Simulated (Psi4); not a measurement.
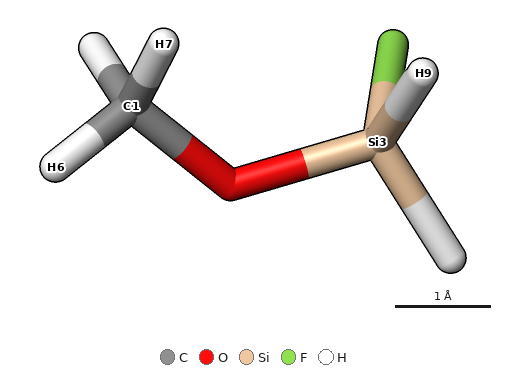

**Figure 1.** The structure (stick view, seen at a tilt; atoms are numbered from 1 in the order of the input). Bond lengths as drawn: C–H 1.09 to 1.10 Å, C–O 1.41 Å, F–Si 1.60 Å, H–Si 1.47 to 1.48 Å and O–Si 1.62 Å.

# Run report: CH$_{5}$FOSi (charge +1), single-point calculation

- system: CH$_{5}$FOSi, charge +1, multiplicity 2
- method: MP3/def2-SVP, UHF (Psi4 1.11)

The run did not end well. The geometry is that of the parent species in another charge or spin state. The geometry comes from this level: PBE0-D4/def2-TZVP.

### Input (input.in)
```
memory 2.2 GB

molecule {
  1 2
  C
  O 1 R2
  Si 2 R3 1 A3
  F 3 R4 2 A4 1 D4
  H 1 R5 2 A5 3 D5
  H 1 R6 5 A6 2 D6
  H 1 R7 6 A7 5 D7
  H 3 R8 4 A8 2 D8
  H 3 R9 8 A9 2 D9

  R2 = 1.411971
  R3 = 1.622544
  A3 = 125.16231
  R4 = 1.59753
  A4 = 111.11274
  D4 = -70.13521
  R5 = 1.093506
  A5 = 110.64255
  D5 = 82.54198
  R6 = 1.090769
  A6 = 108.82825
  D6 = -118.84614
  R7 = 1.096019
  A7 = 108.59726
  D7 = 118.27041
  R8 = 1.47444
  A8 = 108.18408
  D8 = 116.98007
  R9 = 1.483344
  A9 = 114.16085
  D9 = 122.64748
  units angstrom
  symmetry c1
  no_reorient
  no_com
}

set globals {
  basis              def2-SVP
  reference          uhf
  puream             true
  e_convergence      1e-09
  d_convergence      1e-06
  scf_type           pk
  num_frozen_docc    8
  maxiter            150
  mp_type            conv
  damping_percentage 30
  guess              sap
}

result, w = energy("mp3", return_wfn=True)
print_variables()
```

Launch command:
```bash
psi4 -i input.in -o input.out -n 1
```

### Log
```
Psi4 1.11 release

   => Loading Basis Set <=

    Name: DEF2-SVP
    Role: ORBITAL
    Keyword: BASIS

         ---------------------------------------------------------
                                   SCF
                              UHF Reference
                        1 Threads,   2098 MiB Core
         ---------------------------------------------------------

  ==> Geometry <==

    Molecular point group: c1
    Full point group: C1

    Geometry (in Angstrom), charge = 1, multiplicity = 2:

       Center              X                  Y                   Z               Mass
    ------------   -----------------  -----------------  -----------------  -----------------
         C            0.317440435118     0.999208869717    -1.696707239586    12.000000000000
         O            0.317440435118     0.999208869717    -0.284736239586    15.994914619570
         SI           0.317440435118    -0.327259640607     0.649678188308    27.976926534650
         F           -1.084176169326    -1.089328658020     0.567071846267    18.998403162730
         H           -0.697203389951     0.866384706980    -2.082208240983     1.007825032230
         H            0.700811540018     1.961410489526    -2.038718423798     1.007825032230
         H            0.955371144730     0.205033580002    -2.101166962308     1.007825032230
         H            0.512246799423     0.128496080673     2.038314395724     1.007825032230
         H            1.336692208457    -1.297452766410     0.180465503563     1.007825032230

  Running in c1 symmetry.

  Rotational constants: A =      0.43449  B =      0.12727  C =      0.10921 [cm^-1]
  Rotational constants: A =  13025.71777  B =   3815.40551  C =   3273.92845 [MHz]
  Nuclear repulsion =  182.271963020441149

  Charge       = 1
  Multiplicity = 2
  Electrons    = 41
  Nalpha       = 21
  Nbeta        = 20

  ==> Algorithm <==

  SCF Algorithm Type is PK.
  DIIS enabled.
  MOM disabled.
  Fractional occupation disabled.
  Guess Type is SAP.
  Energy threshold   = 1.00e-09
  Density threshold  = 1.00e-06
  Integral threshold = 1.00e-12

  ==> Primary Basis <==

  Basis Set: DEF2-SVP
    Blend: DEF2-SVP
    Number of shells: 41
    Number of basis functions: 85
    Number of Cartesian functions: 89
    Spherical Harmonics?: true
    Max angular momentum: 2

  ==> Integral Setup <==

  Using in-core PK algorithm.
   Calculation information:
      Number of atoms:                   9
      Number of AO shells:              41
      Number of primitives:             79
      Number of atomic orbitals:        89
      Number of basis functions:        85

      Integral cutoff                 1.00e-12
      Number of threads:                 1

  Performing in-core PK
  Using 13362680 doubles for integral storage.
  We computed 342048 shell quartets total.
  Whereas there are 371091 unique shell quartets.

  ==> DiskJK: Disk-Based J/K Matrices <==

    J tasked:                  Yes
    K tasked:                  Yes
    wK tasked:                  No
    Memory [MiB]:             1573
    Schwarz Cutoff:          1E-12

  Minimum eigenvalue in the overlap matrix is 1.0977676687E-02.
  Reciprocal condition number of the overlap matrix is 2.1294181310E-03.
    Using symmetric orthogonalization.

  ==> Pre-Iterations <==

  ==> SAP guess <==

   => Molecular Quadrature <=

    Radial Scheme          =       TREUTLER
    Pruning Scheme         =           NONE
    Nuclear Scheme         =       TREUTLER

    Blocking Scheme        =         OCTREE
    BS radius alpha        =              1
    Pruning alpha          =              1
    Radial Points          =             75
    Spherical Points       =            302
    Total Points           =         194477
    Total Blocks           =           1535
    Max Points             =            256
    Max Functions          =             84
    Weights Tolerance      =       1.00E-15

   -------------------------------------------------------
    Irrep   Nso     Nmo     Nalpha   Nbeta   Ndocc  Nsocc
   -------------------------------------------------------
     A         85      85      21      20      20       1
   -------------------------------------------------------
    Total      85      85      21      20      20       1
   -------------------------------------------------------

  ==> Iterations <==

                        Total Energy        Delta E     RMS |[F,P]|

   @UHF iter   1:  -502.28039892547804   -5.02280e+02   1.71481e-02 ADIIS/DIIS
   @UHF iter   2:  -502.80395953937875   -5.23561e-01   1.35624e-02 ADIIS/DIIS/DAMP=30%
   @UHF iter   3:  -502.34748186884246    4.56478e-01   2.45016e-03 ADIIS/DIIS/DAMP=30%
   @UHF iter   4:  -503.31762160631905   -9.70140e-01   2.94403e-03 ADIIS/DIIS/DAMP=30%
   @UHF iter   5:  -503.32731915441036   -9.69755e-03   1.64624e-03 ADIIS/DIIS/DAMP=30%
   @UHF iter   6:  -503.41078501316531   -8.34659e-02   1.39540e-03 ADIIS/DIIS/DAMP=30%
   @UHF iter   7:  -503.44887764387289   -3.80926e-02   1.22693e-03 ADIIS/DIIS/DAMP=30%
   @UHF iter   8:  -503.45338342679622   -4.50578e-03   8.83391e-04 ADIIS/DIIS/DAMP=30%
   @UHF iter   9:  -503.45883736169753   -5.45393e-03   5.34276e-04 ADIIS/DIIS/DAMP=30%
   @UHF iter  10:  -503.44880417324850    1.00332e-02   3.74854e-04 ADIIS/DIIS/DAMP=30%
[... 130 lines of further cycles ...]
   @UHF iter 141:  -503.44980629104634    3.42446e-03   1.05018e-04 ADIIS/DIIS/DAMP=30%
   @UHF iter 142:  -503.45035902857285   -5.52738e-04   2.54784e-04 ADIIS/DIIS/DAMP=30%
   @UHF iter 143:  -503.45465273729030   -4.29371e-03   3.32830e-04 ADIIS/DIIS/DAMP=30%
   @UHF iter 144:  -503.45389785736609    7.54880e-04   2.74228e-04 ADIIS/DIIS/DAMP=30%
   @UHF iter 145:  -503.45582297315343   -1.92512e-03   2.47698e-04 ADIIS/DIIS/DAMP=30%
   @UHF iter 146:  -503.45199754797807    3.82543e-03   2.12822e-04 ADIIS/DIIS/DAMP=30%
   @UHF iter 147:  -503.44871992272419    3.27763e-03   2.50537e-04 ADIIS/DIIS/DAMP=30%
   @UHF iter 148:  -503.45241381999369   -3.69390e-03   3.02813e-04 ADIIS/DIIS/DAMP=30%
   @UHF iter 149:  -503.45632318950521   -3.90937e-03   2.68201e-04 ADIIS/DIIS/DAMP=30%
   @UHF iter 150:  -503.45617097689876    1.52213e-04   2.32578e-04 ADIIS/DIIS/DAMP=30%

PsiException: Could not converge SCF iterations in 150 iterations.

  Failed to converge.

psi4.driver.p4util.exceptions.SCFConvergenceError: Could not converge SCF iterations in 150 iterations.

Printing out the relevant lines from the Psithon --> Python processed input file:
    core.set_global_option("NUM_FROZEN_DOCC", 8)
    core.set_global_option("MAXITER", 150)
    core.set_global_option("MP_TYPE", "conv")
    core.set_global_option("DAMPING_PERCENTAGE", 30)
    core.set_global_option("GUESS", "sap")
--> result, w = energy("mp3", return_wfn=True)
    print_variables()

!-------------------------------------------------------!
!                                                       !
!  Could not converge SCF iterations in 150 iterations. !
!                                                       !
!-------------------------------------------------------!

    Psi4 run time: 0:00:10.03
```

### What the run reported

- outcome: not converged
- hardware: 1 thread of Intel Xeon @ 2.50GHz (Skylake/Cascade Lake), 32 GiB of memory available, shared host
- wall time: 11 s
- peak memory: 0.29 GiB

### What went wrong

The run did not converge: “Could not converge SCF iterations in 150 iterations.” Its last values are not results.
